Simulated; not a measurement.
**C5H12S (3-Methyl-1-butanethiol) at r2SCAN/6-31G(d) (spherical functions)**

Aim: the electronic atomisation energy of C5H12S (3-Methyl-1-butanethiol) at r2SCAN/6-31G* (spherical functions), from 4 runs. 

The results are computed with an electronic-structure code.

31 further runs of the same task are left out: 31 set aside as unsound or not needed. Runs told in other sessions of the task aren't counted.

## Step 1: The structure to begin with

C5H12S has 18 atoms, charge 0, and is taken as a singlet. SMILES: `CC(C)CCS`. The shape is that of a PBE0-D4/def2-TZVP optimisation. This is one conformer, not always the lowest.

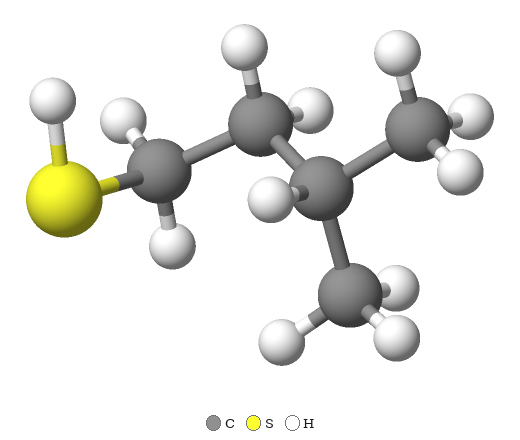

The structure, seen from a chosen angle (carbon grey, sulfur yellow, hydrogen white).

## Step 2: A single-point energy at r2SCAN/6-31G(d) (spherical functions)

The input, run.yaml:

```yaml
crystal:
  periodic: [false, false, false]
  atoms:
    - {symbol: C, position_ang: [0.561390, -0.683430, 1.839870]}
    - {symbol: C, position_ang: [-0.177310, -0.098980, 0.645160]}
    - {symbol: C, position_ang: [-1.360740, -0.974080, 0.260000]}
    - {symbol: C, position_ang: [0.790510, 0.102070, -0.516320]}
    - {symbol: C, position_ang: [0.211800, 0.740710, -1.767020]}
    - {symbol: S, position_ang: [-0.522930, 2.381780, -1.526760]}
    - {symbol: H, position_ang: [-0.102530, -0.789750, 2.701290]}
    - {symbol: H, position_ang: [0.961460, -1.675480, 1.605660]}
    - {symbol: H, position_ang: [1.400210, -0.049490, 2.139550]}
    - {symbol: H, position_ang: [-0.563890, 0.886970, 0.927390]}
    - {symbol: H, position_ang: [-2.012760, -1.144440, 1.120120]}
    - {symbol: H, position_ang: [-1.971030, -0.519080, -0.523210]}
    - {symbol: H, position_ang: [-1.023260, -1.952410, -0.098940]}
    - {symbol: H, position_ang: [1.208140, -0.873100, -0.802800]}
    - {symbol: H, position_ang: [1.638410, 0.705870, -0.172380]}
    - {symbol: H, position_ang: [0.970930, 0.807300, -2.548080]}
    - {symbol: H, position_ang: [-0.604750, 0.140230, -2.174440]}
    - {symbol: H, position_ang: [0.596370, 2.995330, -1.109050]}
basis:
  gaussian:
    orbitals: 6-31G_st_-spherical.json
magnetization:
  spin_polarized: false
hamiltonian:
  xc: r2scan
accuracy: high
output:
  orbitals: {seedname: orbitals}
```

The basis set 6-31G* is read from a file made from the Basis Set Exchange's data (not shown).

Launch:

```bash
$ dft run run.yaml --threads 1 --pin off --max-ram 3480MiB --events-out events.jsonl --progress --plain --runs-dir runs
```

The program printed:

```text
Warning: RAYON_NUM_THREADS=1 ignored (pool sized by the plan → 1); use --threads N
Functional definition: r2SCAN
  name "r2SCAN"
  parameter k0 = 0.174
  parameter k1 = 0.065
  parameter a1 = 4.9479
  exchange = r2scan_x(k0 = k0, k1 = k1, a1 = a1)
  correlation = r2scan_c
2893 factors; integrals over basis functions are off by at most 4.0e-9 eV
mean field evaluation 1: about -16201.2500 eV, gradient 6.4e1 eV
mean field evaluation 2: about -16192.6186 eV, gradient 8.5e1 eV
mean field evaluation 4: about -16211.5507 eV, gradient 3.3e0 eV
mean field evaluation 8: about -16211.5647 eV, gradient 8.9e-2 eV
mean field evaluation 16: about -16211.5647 eV, gradient 7.5e-6 eV
mean field -16211.56473077 eV, -595.7640152624 hartree, gradient 5.1e-8 eV, S^2 0.000000; 0 other end points of the search recorded, 0 dependent functions left out
reference -16211.56473144 eV, -595.7640152872 hartree; 29, 29 occupied and 83, 83 virtual orbitals, 2893 factors
Total energy: -16211.56473144 eV, -595.7640152872 hartree
```

Run time: 29 s. Hardware: 1 thread of Arm Neoverse V1, shared host; peak memory 0.48 GiB.

## Step 3: The C atom

The input, job.yaml:

```yaml
crystal:
  periodic: [false, false, false]
  atoms:
    - {symbol: C, position_ang: [0.000000, 0.000000, 0.000000]}
basis:
  gaussian:
    orbitals: 6-31G_st_-spherical.json
magnetization:
  spin_polarized: true
  initial_magnetization: 2
hamiltonian:
  xc: r2scan
accuracy: high
```

The basis set 6-31G* is read from a file made from the Basis Set Exchange's data (not shown).

Launch:

```bash
$ dft run job.yaml --threads 1 --pin off --max-ram 3480MiB --events-out events.jsonl --progress --plain --runs-dir runs
```

The program printed:

```text
Warning: RAYON_NUM_THREADS=1 ignored (pool sized by the plan → 1); use --threads N
Functional definition: r2SCAN
  name "r2SCAN"
  parameter k0 = 0.174
  parameter k1 = 0.065
  parameter a1 = 4.9479
  exchange = r2scan_x(k0 = k0, k1 = k1, a1 = a1)
  correlation = r2scan_c
96 factors; integrals over basis functions are off by at most 1.1e-9 eV
mean field evaluation 1: about -1029.0211 eV, gradient 4.2e0 eV
mean field evaluation 2: about -1029.1061 eV, gradient 1.1e0 eV
mean field evaluation 4: about -1029.1144 eV, gradient 2.7e-3 eV
mean field evaluation 8: about -1029.1129 eV, gradient 3.1e-4 eV
mean field evaluation 16: about -1029.1128 eV, gradient 1.3e-1 eV
mean field -1029.11292716 eV, -37.8192025152 hartree, gradient 5.3e-8 eV, S^2 2.003520; 1 other end points of the search recorded, 0 dependent functions left out
reference -1029.11292771 eV, -37.8192025357 hartree; 4, 2 occupied and 10, 12 virtual orbitals, 96 factors
Total energy: -1029.11292771 eV, -37.8192025357 hartree
```

Wall time 1.2 s (1 thread of Arm Neoverse V1, shared host); peak memory 0.092 GiB.

## Step 4: The H atom, same level

The input, input.yaml:

```yaml
crystal:
  periodic: [false, false, false]
  atoms:
    - {symbol: H, position_ang: [0.000000, 0.000000, 0.000000]}
basis:
  gaussian: {orbitals: "6-31G*"}
magnetization: {spin_polarized: true, initial_magnetization: 1}
hamiltonian: {xc: r2scan}
accuracy: high
```

Run the same way, it converges to -0.49823 Eh (log not shown).

## Step 5: The S atom at the same level

The input, run.yaml:

```yaml
crystal:
  periodic: [false, false, false]
  atoms:
    - {symbol: S, position_ang: [0.000000, 0.000000, 0.000000]}
basis:
  gaussian:
    orbitals: 6-31G_st_-spherical.json
magnetization:
  spin_polarized: true
  initial_magnetization: 2
hamiltonian:
  xc: {name: r2SCAN}
accuracy: high
```

The basis set 6-31G* is read from a file made from the Basis Set Exchange's data (not shown).

Run the same way, it converges to -398.05480 Eh (log not shown).

## Step 6: What came out

At r2SCAN/6-31G* (spherical functions):

| quantity | value |
| --- | --- |
| molecule: total energy | -595.76402 Eh |
| molecule: HOMO energy | -5.62 eV |
| molecule: LUMO energy | 0.38 eV |
| molecule: HOMO–LUMO gap | 6.00 eV |
| C atom: total energy | -37.81920 Eh |
| C atom: ⟨S²⟩ | 2.004 |
| H atom: total energy | -0.49823 Eh |
| H atom: ⟨S²⟩ | 0.750 |
| S atom: total energy | -398.05480 Eh |
| S atom: ⟨S²⟩ | 2.004 |
| electronic atomisation energy | 71.688 eV |

In words: Taking the molecule apart into free atoms costs 71.69 eV (1653 kcal/mol), before zero-point energy and without spin-orbit coupling.
